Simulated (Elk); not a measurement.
Run report: Ir, single-point calculation

System: Ir (slab, 6 atoms in the cell).
Method: DFT, PBE, all-electron APW+lo, core hole, Dirac cores, scalar-relativistic bands, no spin polarisation (Elk 11.2.3 (patched build)).

The run did not end well. It belongs to a series of runs on one base structure; here: hole of 0.5 electron in 4f of the middle layer.

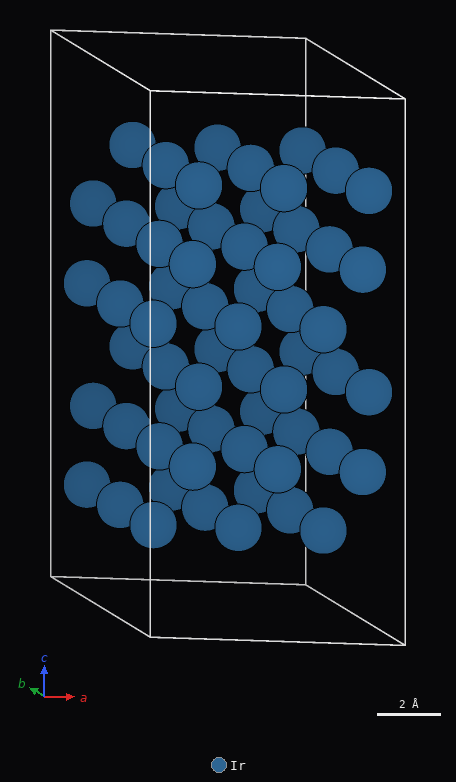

**Figure 1.** The input geometry (spheres-only view of the 3 × 3 repeat of the cell, with the vacuum cut short, seen slightly off an axis). An atom can appear more than once, as a periodic image.

Input (elk.in)
```
tasks
  0

xctype
  20

rgkmax
  7.0

gmaxvr
  12.0

lmaxapw
  8

lmaxo
  6

lmaxi
  3

nrmtscf
  1.5

nempty
  6

epspot
  1e-06

epsengy
  1e-05

maxscl
  120

lradstp
  4

swidth
  0.00367

tshift
  .false.

sppath
  './'

avec
  5.17412347867 -0.00000000006 0.00000000000
  -2.58706173929 4.48092237488 0.00000000000
  0.00000000000 0.00000000000 45.68979824120

atoms
  2
  'Ir.in'
  5
  0.166666666667 0.333333333333 0.271087771415   0.000 0.000 0.000
  0.500000000000 1.000000000000 0.361575510626   0.000 0.000 0.000
  0.166666666667 0.333333333333 0.546427006867   0.000 0.000 0.000
  0.500000000000 1.000000000000 0.638424488222   0.000 0.000 0.000
  0.833333333333 0.666666666667 0.728912228329   0.000 0.000 0.000
  'Ir_h1.in'
  1
  0.833333333333 0.666666666667 0.453572993640   0.000 0.000 0.000

ngridk
  13 13 1
```

Command:
```bash
OMP_NUM_THREADS=2 elk
```

Standard output
```
┌─────────────────────────────────┐
│ Elk code version 11.2.3 started │
└─────────────────────────────────┘

Info(readinput): the functional depends on the density's gradient
 twice the muffin-tin radial points are taken where nrmtscf is not given

┌──────────────────┐
│ Current task : 0 │
└──────────────────┘

Warning(gndstate): failed to reach self-consistency after 120 loops

Warning(gndstate): the lowest level lies among the core levels :   -2.068161583      -1.397071777
 is it the species file's wish, or a core state in the basis a second time?

Warning(gndstate): core states of species 1 leak from the muffin-tin :   0.3284505254E-02

Warning(gndstate): core states of species 2 leak from the muffin-tin :   0.2216929018E-02

┌──────────────────┐
│ Elk code stopped │
└──────────────────┘
```

INFO.OUT (set-up, first and last loops)
```
┌─────────────────────────┐
│ Elk code version 11.2.3 │
└─────────────────────────┘

All units are atomic (Hartree, Bohr, etc.)

┌─────────────────────────────────────────────────┐
│ Ground-state run starting from atomic densities │
└─────────────────────────────────────────────────┘

Lattice vectors :
   5.174123479     -0.6000000000E-10   0.000000000
  -2.587061739       4.480922375       0.000000000
   0.000000000       0.000000000       45.68979824

Reciprocal lattice vectors :
   1.214347770      0.7011040118      -0.000000000
  0.1626023843E-10   1.402208024      -0.000000000
  -0.000000000      -0.000000000      0.1375183421

Unit cell volume      :    1059.310921
Brillouin zone volume :   0.2341618580

Muffin-tin inner radius fraction :   0.1000000000E-01

Nuclei treated as point charges

Species : 1 (Ir)
 parameters loaded from : Ir.in
 name : iridium
 nuclear charge    :   -77.00000000
 electronic charge :    77.00000000
 atomic mass :    350390.1562
 muffin-tin radius :    2.440000000
 number of radial points in muffin-tin :   1049
 inner part over the whole radius :   0.9824396215E-02
 number on inner part of muffin-tin    :    757
 approximate nuclear radius :   0.1024342351E-03
 number of mesh points to nuclear radius :    412
 atomic positions (lattice), magnetic fields (Cartesian) :
  1 :   0.16666667  0.33333333  0.27108777    0.00000000  0.00000000  0.00000000
  2 :   0.50000000  0.00000000  0.36157551    0.00000000  0.00000000  0.00000000
  3 :   0.16666667  0.33333333  0.54642701    0.00000000  0.00000000  0.00000000
  4 :   0.50000000  0.00000000  0.63842449    0.00000000  0.00000000  0.00000000
  5 :   0.83333333  0.66666667  0.72891223    0.00000000  0.00000000  0.00000000

Species : 2 (Ir_h1)
 parameters loaded from : Ir_h1.in
 name : iridium
 nuclear charge    :   -77.00000000
 electronic charge :    77.00000000
 atomic mass :    350390.1562
 muffin-tin radius :    2.440000000
 number of radial points in muffin-tin :   1049
 inner part over the whole radius :   0.9824396215E-02
 number on inner part of muffin-tin    :    757
 approximate nuclear radius :   0.1024342351E-03
 number of mesh points to nuclear radius :    412
 atomic positions (lattice), magnetic fields (Cartesian) :
  1 :   0.83333333  0.66666667  0.45357299    0.00000000  0.00000000  0.00000000

Total number of atoms per unit cell :    6
Total muffin-tin volume :    365.0979032
 ratio of muffin-tin to unit cell volume :   0.3446560363

Spin treatment :
 spin-unpolarised

Number of Bravais lattice symmetries :   24
Number of crystal symmetries         :    6
Crystal has no inversion symmetry
Complex Hermitian eigensolver will be used

k-point grid :     13    13     1
k-point offset :    0.000000000       0.000000000       0.000000000
k-point set is reduced with full crystal symmetry group
Total number of k-points :       35

Muffin-tin radius times maximum |G+k| :    7.000000000
 using average radius
Maximum |G+k| for APW functions       :    2.868852459
Maximum (1/2)|G+k|²                   :    4.115157216
Maximum |G| for potential and density :    12.00000000
Constant for pseudocharge density :    7
 order of it for each species :   14  14
 order of it for pair densities of each species (exact exchange by exxq0 0: 14) :   10  10
Radial integration step length :    4

G-vector grid sizes :     20    20   175
Number of G-vectors :    30775

Maximum angular momentum used for
 APW functions            :    8
 outer part of muffin-tin :    6
 inner part of muffin-tin :    3

Total nuclear charge    :   -462.0000000
Total core charge       :    371.5000000
Total valence charge    :    90.50000000
Total excess charge     :    0.000000000
Total electronic charge :    462.0000000

Effective Wigner radius, rₛ :   0.8180206898

Number of empty states         :     36
Total number of valence states :     82
Total number of core states    :    372

Third-order local-orbitals added for an l without core states : T
Total number of local-orbitals :    144

Exchange-correlation functional :     20     0     0
 Perdew-Burke-Ernzerhof, Phys. Rev. Lett. 77, 3865 (1996)
 gradient requirement :    1
 generalised gradient approximation (GGA)

Smearing type :    3
 Fermi-Dirac
Smearing width :   0.3670000000E-02
Effective electronic temperature (K) :    1158.894341

Mixing type :    3
 Broyden mixing, J. Phys. A: Math. Gen. 17, L317 (1984)

Kohn-Sham potential initialised from atomic data

┌──────────────────────────────┐
│ Self-consistent loop started │
└──────────────────────────────┘

┌─────────────────┐
│ Loop number : 1 │
└─────────────────┘

Energies :
 Fermi                       :     0.72271051362307E-01
 sum of occupied eigenvalues :     -65916.000834186
 electron kinetic            :      122102.74167255
 core electron kinetic       :      121260.20344435
 Coulomb                     :     -227158.75237105
 Coulomb potential           :     -185289.49582213
 nuclear-nuclear             :      34807.779358759
 electron-nuclear            :     -338806.31264985
 Hartree                     :      76839.780920036
 Madelung                    :     -134514.00445998
 xc potential                :     -2729.2466846032
 exchange                    :     -2064.9923063748
 correlation                 :     -28.411641151331
 electron entropic           :    -0.82486269547493E-02
 total energy                :     -107149.42289465

Density of states at Fermi energy :    188.1331442
 (states/Hartree/unit cell)

Estimated indirect band gap :   0.2010957860E-03
 from k-point 20 to k-point 30
Estimated direct band gap   :   0.1191030566E-02
 at k-point 9

Charges :
 core                        :    371.5000000
 valence                     :    90.50000000
 interstitial                :    11.48692092
 muffin-tins (core leakage)
  species : 1 (Ir)
   atom 1                    :    75.07196746     (  0.2611694820E-02)
   atom 2                    :    75.04033511     (  0.2686293880E-02)
   atom 3                    :    75.08392700     (  0.2675914743E-02)
   atom 4                    :    75.01197134     (  0.2689130714E-02)
   atom 5                    :    75.09296031     (  0.2611711420E-02)
  species : 2 (Ir_h1)
   atom 1                    :    75.21191785     (  0.2178434116E-02)
 total in muffin-tins        :    450.5130791
 total calculated charge     :    461.9757960
 total charge                :    462.0000000
 error                       :   0.2420399683E-01

┌─────────────────┐
│ Loop number : 2 │
└─────────────────┘

Energies :
 Fermi                       :     0.73060175755922E-01
 sum of occupied eigenvalues :     -65916.074275897
 electron kinetic            :      122103.06737135
 core electron kinetic       :      121260.24965943
 Coulomb                     :     -227159.45613662
 Coulomb potential           :     -185283.72720184
 nuclear-nuclear             :      34807.779358759
 electron-nuclear            :     -338813.50854425
 Hartree                     :      76846.273048869
 Madelung                    :     -134517.59253570
 xc potential                :     -2735.4144454008
 exchange                    :     -2065.0264082658
 correlation                 :     -28.411619454066
 electron entropic           :    -0.82543688525979E-02
 total energy                :     -107149.83504736

Density of states at Fermi energy :    188.1384863
 (states/Hartree/unit cell)

Estimated indirect band gap :   0.3211555283E-03
 from k-point 20 to k-point 30
Estimated direct band gap   :   0.1308540346E-02
 at k-point 9

Charges :
 core                        :    371.5000000
 valence                     :    90.50000000
 interstitial                :    11.47318734
 muffin-tins (core leakage)
  species : 1 (Ir)
   atom 1                    :    75.05550262     (  0.2607946276E-02)
   atom 2                    :    75.03969436     (  0.2680429576E-02)
   atom 3                    :    75.09964364     (  0.2670634530E-02)
   atom 4                    :    75.02854295     (  0.2682916979E-02)
   atom 5                    :    75.08788502     (  0.2608126029E-02)
  species : 2 (Ir_h1)
   atom 1                    :    75.21554407     (  0.2175155144E-02)
 total in muffin-tins        :    450.5268127
 total calculated charge     :    461.9758193
 total charge                :    462.0000000
 error                       :   0.2418074008E-01

RMS change in Kohn-Sham potential (target) :   0.1656112732     (  0.1000000000E-05)
Absolute change in total energy (target)   :   0.4121527090     (  0.1000000000E-04)

[... loops left out ...]

┌───────────────────┐
│ Loop number : 119 │
└───────────────────┘

Energies :
 Fermi                       :     0.21767579659209
 sum of occupied eigenvalues :     -65882.181921047
 electron kinetic            :      122088.26483168
 core electron kinetic       :      121228.21603272
 Coulomb                     :     -227143.27024119
 Coulomb potential           :     -185566.60534173
 nuclear-nuclear             :      34807.779358759
 electron-nuclear            :     -338499.78039803
 Hartree                     :      76548.730798076
 Madelung                    :     -134359.96757033
 xc potential                :     -2403.8414110014
 exchange                    :     -2067.8089674148
 correlation                 :     -28.456502619170
 electron entropic           :    -0.50395176015292E-02
 total energy                :     -107151.27591906

Density of states at Fermi energy :    116.6831377
 (states/Hartree/unit cell)

Estimated indirect band gap :   0.1676278051E-02
 from k-point 19 to k-point 18
Estimated direct band gap   :   0.4732007664E-02
 at k-point 12

Charges :
 core                        :    371.5000000
 valence                     :    90.50000000
 interstitial                :    10.19223507
 muffin-tins (core leakage)
  species : 1 (Ir)
   atom 1                    :    72.83638720     (  0.2643844033E-02)
   atom 2                    :    78.00397221     (  0.2488171290E-02)
   atom 3                    :    68.45667040     (  0.3046781201E-02)
   atom 4                    :    77.41120814     (  0.2348456186E-02)
   atom 5                    :    77.41089826     (  0.2532064257E-02)
  species : 2 (Ir_h1)
   atom 1                    :    77.68862872     (  0.1823669083E-02)
 total in muffin-tins        :    451.8077649
 total calculated charge     :    461.9782073
 total charge                :    462.0000000
 error                       :   0.2179268208E-01

RMS change in Kohn-Sham potential (target) :    3.412571339     (  0.1000000000E-05)
Absolute change in total energy (target)   :    23.46368514     (  0.1000000000E-04)

┌───────────────────┐
│ Loop number : 120 │
└───────────────────┘

Reached self-consistent loops maximum

Energies :
 Fermi                       :     0.28582423490646
 sum of occupied eigenvalues :     -65846.207245459
 electron kinetic            :      122166.63056037
 core electron kinetic       :      121298.05741956
 Coulomb                     :     -227150.63217847
 Coulomb potential           :     -185504.25755618
 nuclear-nuclear             :      34807.779358759
 electron-nuclear            :     -338575.09392213
 Hartree                     :      76616.682384899
 Madelung                    :     -134398.50340038
 xc potential                :     -2508.5802496438
 exchange                    :     -2066.3960947465
 correlation                 :     -28.413958333197
 electron entropic           :    -0.59150048135874E-02
 total energy                :     -107078.81758619

Density of states at Fermi energy :    132.7993659
 (states/Hartree/unit cell)

Estimated indirect band gap :   0.2171347853E-02
 from k-point 27 to k-point 35
Estimated direct band gap   :   0.7818159780E-02
 at k-point 34

Charges :
 core                        :    371.5000000
 valence                     :    90.50000000
 interstitial                :    11.38080297
 muffin-tins (core leakage)
  species : 1 (Ir)
   atom 1                    :    76.54744511     (  0.2401225863E-02)
   atom 2                    :    71.86765561     (  0.2674125117E-02)
   atom 3                    :    79.29403857     (  0.2012246524E-02)
   atom 4                    :    70.25053353     (  0.3284505254E-02)
   atom 5                    :    76.72093423     (  0.2336403591E-02)
  species : 2 (Ir_h1)
   atom 1                    :    75.93858998     (  0.2216929018E-02)
 total in muffin-tins        :    450.6191970
 total calculated charge     :    461.9785797
 total charge                :    462.0000000
 error                       :   0.2142027280E-01

┌──────────────────────────────┐
│ Self-consistent loop stopped │
└──────────────────────────────┘

Warning : the lowest level lies among the core levels :   -2.068161583      -1.397071777

Warning : core states of species 1 leak from the muffin-tin :   0.3284505254E-02

Warning : core states of species 2 leak from the muffin-tin :   0.2216929018E-02

Wrote STATE.OUT
```

File EVALCORE.OUT
```
Species :    1 (Ir), atom :    1
 n =  1, l =  0, k =  1 :   -2793.361440
 n =  2, l =  0, k =  1 :   -487.9536280
 n =  2, l =  1, k =  1 :   -467.3446098
 n =  2, l =  1, k =  2 :   -407.5218282
 n =  3, l =  0, k =  1 :   -113.8128100
 n =  3, l =  1, k =  1 :   -104.5939084
 n =  3, l =  1, k =  2 :   -91.49437509
 n =  3, l =  2, k =  2 :   -76.12973706
 n =  3, l =  2, k =  3 :   -73.29940742
 n =  4, l =  0, k =  1 :   -23.96187785
 n =  4, l =  1, k =  1 :   -20.07375364
 n =  4, l =  1, k =  2 :   -16.97535630
 n =  4, l =  2, k =  2 :   -10.60946745
 n =  4, l =  2, k =  3 :   -10.03432839
 n =  4, l =  3, k =  3 :   -1.938675158
 n =  4, l =  3, k =  4 :   -1.823907578
 n =  5, l =  0, k =  1 :   -3.179989172

Species :    1 (Ir), atom :    2
 n =  1, l =  0, k =  1 :   -2793.116175
 n =  2, l =  0, k =  1 :   -487.7104359
 n =  2, l =  1, k =  1 :   -467.1006771
 n =  2, l =  1, k =  2 :   -407.2783488
 n =  3, l =  0, k =  1 :   -113.5768755
 n =  3, l =  1, k =  1 :   -104.3574838
 n =  3, l =  1, k =  2 :   -91.25864391
 n =  3, l =  2, k =  2 :   -75.89266948
 n =  3, l =  2, k =  3 :   -73.06259298
 n =  4, l =  0, k =  1 :   -23.73375081
 n =  4, l =  1, k =  1 :   -19.84570361
 n =  4, l =  1, k =  2 :   -16.74828709
 n =  4, l =  2, k =  2 :   -10.38274792
 n =  4, l =  2, k =  3 :   -9.807960251
 n =  4, l =  3, k =  3 :   -1.714549911
 n =  4, l =  3, k =  4 :   -1.600069645
 n =  5, l =  0, k =  1 :   -2.975133738

Species :    1 (Ir), atom :    3
 n =  1, l =  0, k =  1 :   -2793.941015
 n =  2, l =  0, k =  1 :   -488.5282715
 n =  2, l =  1, k =  1 :   -467.9207704
 n =  2, l =  1, k =  2 :   -408.0970374
 n =  3, l =  0, k =  1 :   -114.3714434
 n =  3, l =  1, k =  1 :   -105.1537741
 n =  3, l =  1, k =  2 :   -92.05232817
 n =  3, l =  2, k =  2 :   -76.69104330
 n =  3, l =  2, k =  3 :   -73.86009266
 n =  4, l =  0, k =  1 :   -24.49288928
 n =  4, l =  1, k =  1 :   -20.60446509
 n =  4, l =  1, k =  2 :   -17.50249079
 n =  4, l =  2, k =  2 :   -11.13562444
 n =  4, l =  2, k =  3 :   -10.55931333
 n =  4, l =  3, k =  3 :   -2.458943654
 n =  4, l =  3, k =  4 :   -2.343383505
 n =  5, l =  0, k =  1 :   -3.654680221

Species :    1 (Ir), atom :    4
 n =  1, l =  0, k =  1 :   -2792.836354
 n =  2, l =  0, k =  1 :   -487.4380652
 n =  2, l =  1, k =  1 :   -466.8262725
 n =  2, l =  1, k =  2 :   -407.0052387
 n =  3, l =  0, k =  1 :   -113.3245096
 n =  3, l =  1, k =  1 :   -104.1035641
 n =  3, l =  1, k =  2 :   -91.00713040
 n =  3, l =  2, k =  2 :   -75.63703125
 n =  3, l =  2, k =  3 :   -72.80772938
 n =  4, l =  0, k =  1 :   -23.51611149
 n =  4, l =  1, k =  1 :   -19.62844747
 n =  4, l =  1, k =  2 :   -16.53552568
 n =  4, l =  2, k =  2 :   -10.17125757
 n =  4, l =  2, k =  3 :   -9.597942767
 n =  4, l =  3, k =  3 :   -1.510551890
 n =  4, l =  3, k =  4 :   -1.397071777
 n =  5, l =  0, k =  1 :   -2.825776270

Species :    1 (Ir), atom :    5
 n =  1, l =  0, k =  1 :   -2793.398641
 n =  2, l =  0, k =  1 :   -487.9893518
 n =  2, l =  1, k =  1 :   -467.3806429
 n =  2, l =  1, k =  2 :   -407.5576564
 n =  3, l =  0, k =  1 :   -113.8459042
 n =  3, l =  1, k =  1 :   -104.6272248
 n =  3, l =  1, k =  2 :   -91.52733708
 n =  3, l =  2, k =  2 :   -76.16325178
 n =  3, l =  2, k =  3 :   -73.33281554
 n =  4, l =  0, k =  1 :   -23.98945877
 n =  4, l =  1, k =  1 :   -20.10127237
 n =  4, l =  1, k =  2 :   -17.00215729
 n =  4, l =  2, k =  2 :   -10.63607018
 n =  4, l =  2, k =  3 :   -10.06070013
 n =  4, l =  3, k =  3 :   -1.964253722
 n =  4, l =  3, k =  4 :   -1.849337894
 n =  5, l =  0, k =  1 :   -3.197708711

Species :    2 (Ir_h1), atom :    1
 n =  1, l =  0, k =  1 :   -2793.395647
 n =  2, l =  0, k =  1 :   -488.0163658
 n =  2, l =  1, k =  1 :   -467.4002487
 n =  2, l =  1, k =  2 :   -407.5820013
 n =  3, l =  0, k =  1 :   -113.9254916
 n =  3, l =  1, k =  1 :   -104.7035416
 n =  3, l =  1, k =  2 :   -91.60757150
 n =  3, l =  2, k =  2 :   -76.23588274
 n =  3, l =  2, k =  3 :   -73.40703812
 n =  4, l =  0, k =  1 :   -24.07264208
 n =  4, l =  1, k =  1 :   -20.18308642
 n =  4, l =  1, k =  2 :   -17.07867585
 n =  4, l =  2, k =  2 :   -10.70964847
 n =  4, l =  2, k =  3 :   -10.13249881
 n =  4, l =  3, k =  3 :   -2.031303754
 n =  4, l =  3, k =  4 :   -1.915323883
 n =  5, l =  0, k =  1 :   -3.197757206
```

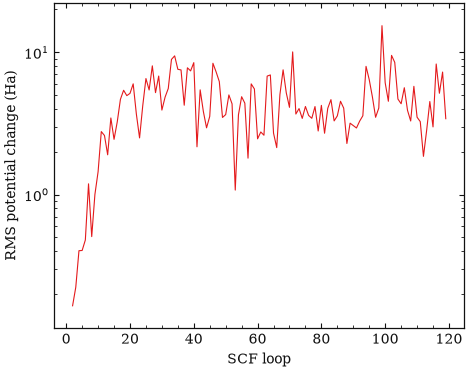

**Figure 2.** Convergence of the self-consistent field: RMS potential change against the SCF loop. The residual ends far above where it began (0.15 at the start, 3 at the end), so the iteration has run away.

What the run reported

```csv
quantity,value
outcome,not converged
total energy,−107078.817586 hartree
Fermi energy,0.285824 hartree
gap on the k-point mesh,"the program estimates 0.06 eV between levels of the mesh, yet finds states at the Fermi level (a metal, or a small gap under smearing)"
hardware,"2 threads of Intel Xeon (Granite Rapids), 32 GiB of memory available, shared host"
wall time,6.4 min (CPU time 12 min)
peak memory,0.16 GiB
```

Diagnosis

The run did not converge. Its last values are not results. The program warns: failed to reach self-consistency after 120 loops; the lowest level lies among the core levels :   -2.068161583      -1.397071777 is it the species file's wish, or a core state in the basis a second time?; core states of species 1 leak from the muffin-tin; core states of species 2 leak from the muffin-tin.
